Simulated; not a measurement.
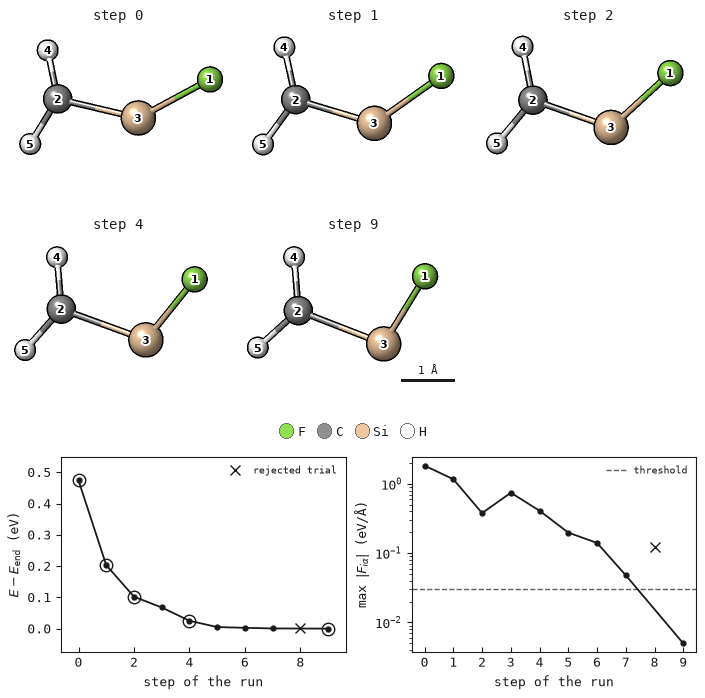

Frames of a relaxation of CH2FSi (multiplicity 2), marked on the history of the run. A ball-and-stick model, seen at a tilt.

The calculation used UKS PBE-D4/def2-SVP.

The input:
```yaml
crystal:
  periodic: [false, false, false]
  atoms:
    - {symbol: F, position_ang: [0.657913, -1.980411, 1.593868]}
    - {symbol: C, position_ang: [-0.071749, 0.361735, -0.521664]}
    - {symbol: Si, position_ang: [0.531128, -0.436336, 0.870089]}
    - {symbol: H, position_ang: [-0.926044, 0.007419, -1.039583]}
    - {symbol: H, position_ang: [0.109530, 1.406118, -0.520296]}
basis:
  gaussian: {orbitals: def2-SVP}
magnetization: {spin_polarized: true, initial_magnetization: 1}
hamiltonian: {xc: pbe, dispersion: d4}
relax: {f_tol: 0.03, max_steps: 250}
```

Run as
```bash
dft run in.yaml --threads 2 --pin off --events-out ev --progress --plain --max-ram 4352MiB
```

**What happens along the run?**

The atom that moves furthest after the best rigid fit is F1 (0.46 Å). Largest moves by element: F 0.46 Å, Si 0.38 Å, H 0.24 Å, C 0.13 Å. Some distances before and after: C2–Si3 1.714 → 1.826 Å, F1–Si3 1.710 → 1.655 Å, C2–H4 1.060 → 1.110 Å. Among the angles between lasting bonds that change: F1–Si3–C2 142.2° → 106.2°, Si3–C2–H5 113.4° → 120.1°, H4–C2–H5 117.9° → 113.3°. The energy falls by 0.474 eV in 8 accepted moves (9 points after the start). The largest force component goes from 1.8 to 0.005 eV/Å. The line search rejected the trial step at point 8 of the run, counted from 0. Cost: 13 s on 2 threads of Arm Neoverse V1 (shared host). From step 0 to 1: F and Si atoms move most (0.11 Å), energy −0.271 eV. From step 1 to 2: F1 moves most (0.13 Å), energy −0.101 eV. From step 2 to 4: Si3 moves most (0.14 Å), energy −0.077 eV. From step 4 to 9: F1 moves most (0.11 Å), energy −0.025 eV.

```
step  E − E(0), eV  largest force component, eV/Å      note
   0        0.0000                         1.8373          
   1       -0.2707                         1.1694          
   2       -0.3717                         0.3790          
   3       -0.4060                         0.7462          
   4       -0.4486                         0.4100          
   5       -0.4687                         0.1979          
   6       -0.4711                         0.1404          
   7       -0.4731                         0.0479          
   8       -0.4720                         0.1245  rejected
   9       -0.4737                         0.0050
```
